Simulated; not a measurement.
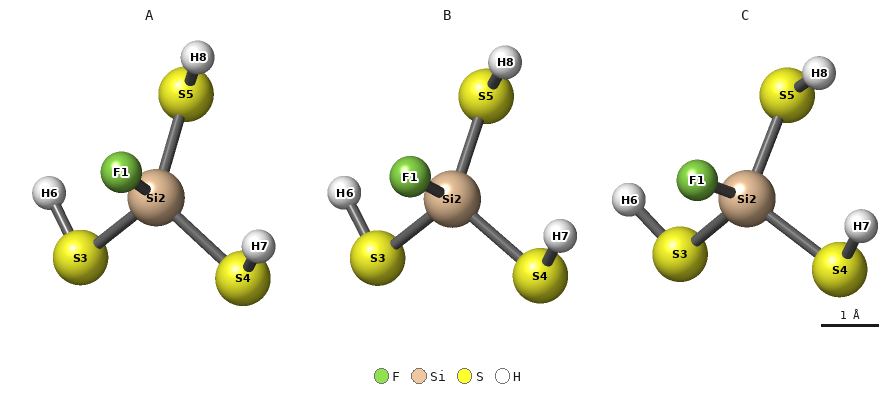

3 geometries from one relaxation of SiH3S3F (coarse preliminary run), in shuffled order. The picture is a ball-and-stick view, seen at a tilt.

The start comes from a force field.

Level of theory: RKS PBE-D4/def2-SVP. Set-up: force threshold 0.03 eV/Å; at most 200 steps.

> Order the frames from highest to lowest energy.

C, B, A. They are steps 0, 3, 8, at +7.17 kcal/mol, +0.85 kcal/mol relative to the last. The energy falls by 7.17 kcal/mol in 8 geometry steps. Largest force component: 2 eV/Å at the start, 0.029 eV/Å at the end. H8 moves most after the best rigid fit: 0.54 Å. By element the largest moves are H 0.54 Å, F 0.44 Å, S 0.18 Å, Si 0.09 Å. Near-neighbour distances that change, for instance: F1–Si2 1.561 → 1.643 Å, S5–H8 1.304 → 1.363 Å, Si2–S3 2.093 → 2.131 Å, S3–H6 1.339 → 1.365 Å. Among the angles between lasting bonds that change: S4–Si2–S5 109.7° → 118.7°, F1–Si2–S3 108.4° → 115.3°, F1–Si2–S4 112.5° → 106.5°. Among other motions, groups turn about Si2–S5 by about 25°, Si2–S3 by about 25°. Cost: 9.5 s on 4 threads of Arm Neoverse V2 (shared host).
